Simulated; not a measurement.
# States layer by layer in Nb(211)

The density of states of Nb(211), projected onto the atoms of each layer (PBE, 20 × 14 k-points in the plane). Symbols along the top name the layers, the dashed line is the Fermi level. The brightest or darkest 1 % of values share one colour.

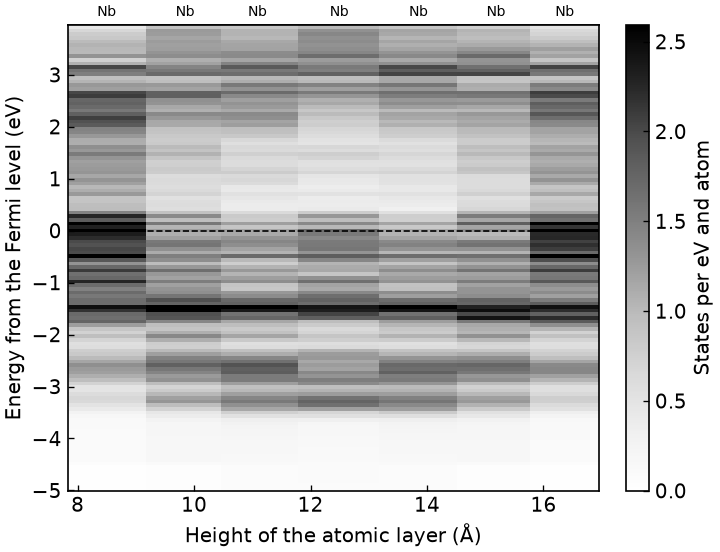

Within 1 eV of the Fermi level the lowest layer holds 1.77 states per eV and atom, the topmost 1.67 and the middle one 1.05. Of the filled states down to −5 eV, those at the surface spread less (root-mean-square width 1.02 eV) than those in the middle (1.14 eV), as atoms with fewer neighbours have narrower bands.

Unless a measurement is named, the values are calculated.

Measured cost: 61 s on 4 threads of Arm Neoverse V2, shared host (SCF and DOS, PBE, Nb, 7 atoms, k-mesh 20×14×1, cutoff 420 eV).
